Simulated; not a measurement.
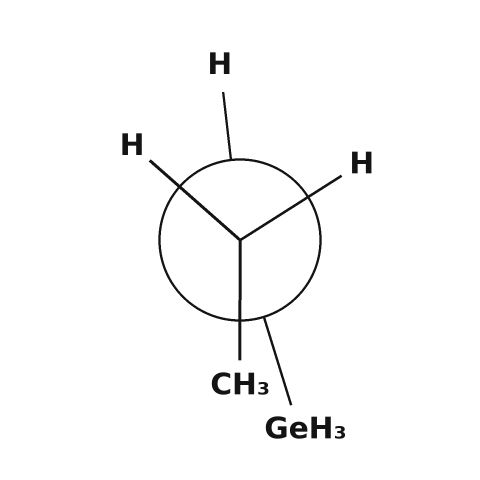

A Newman projection along the C–B bond, carbon in front; angles are drawn as computed, but eclipsed bonds slightly apart. The geometry was computed by an optimisation with PBE-D4/def2-SVP. No frequency run is at hand to confirm it as a minimum.

### Which molecule is it?

C2H9BGe, CC[BH][GeH3]

### What is the torsion angle from the front CH3 to the back GeH3? The sign is positive where the front bond must turn clockwise to cover the back bond.

−9°, synperiplanar (eclipsed).

Cost: the run behind this (13 atoms in its input) took 30 s of wall time on 4 threads of Arm Neoverse V1. The host was shared with other jobs. The program was a development build.
